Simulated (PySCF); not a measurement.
```xyz
4
charge 0, multiplicity 1
F     1.1773   -0.3218    1.4694
Si    0.5229    0.3456    0.1796
Si   -0.7654    0.7489   -1.4330
H    -0.8847   -0.4758   -0.2970
```

What structure does this define?

The molecule is FHSi₂. All atoms lie on one plane.

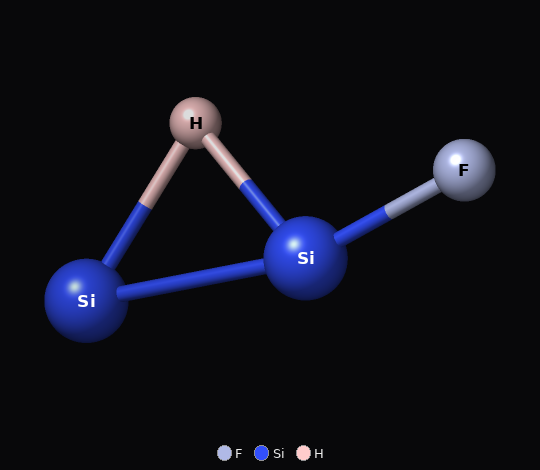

The picture comes from a calculation with PySCF.

Timing: the CCSD(T)/def2-TZVPP run behind this (4 atoms in its input) took 76 s of wall time on 2 threads of Arm Neoverse V1. The host was shared with other jobs.
